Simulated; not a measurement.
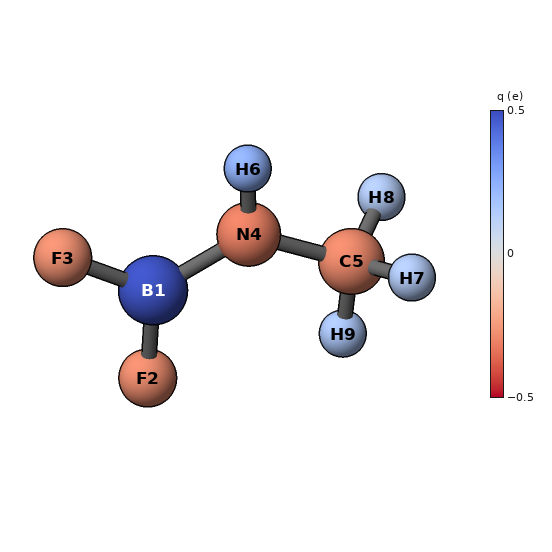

Atoms are coloured by their Mulliken charges. The geometry was computed by an optimisation with PBE0-D4/def2-TZVP. Level of theory: RKS PBE0-D4/def2-TZVP.

**Which atom carries the highest charge (most positive or least negative)?**

B1 (0.48 e).

**And the lowest?**

N4 (−0.30 e).

Give the Mulliken charges atom by atom.

```json
{"atom": "B1", "value (e)": "0.48"}
{"atom": "F2", "value (e)": "−0.27"}
{"atom": "F3", "value (e)": "−0.26"}
{"atom": "N4", "value (e)": "−0.30"}
{"atom": "C5", "value (e)": "−0.28"}
{"atom": "H6", "value (e)": "0.23"}
{"atom": "H7", "value (e)": "0.13"}
{"atom": "H8", "value (e)": "0.13"}
{"atom": "H9", "value (e)": "0.15"}
```

Mulliken values depend strongly on the basis set and can even reverse the polarity of a bond.

Timing: the PBE0-D4/def2-TZVP vibrational analysis behind this (9 atoms in its input) took 38 s on 8 threads of Arm Neoverse V2. The host was shared, and the program was a development build.
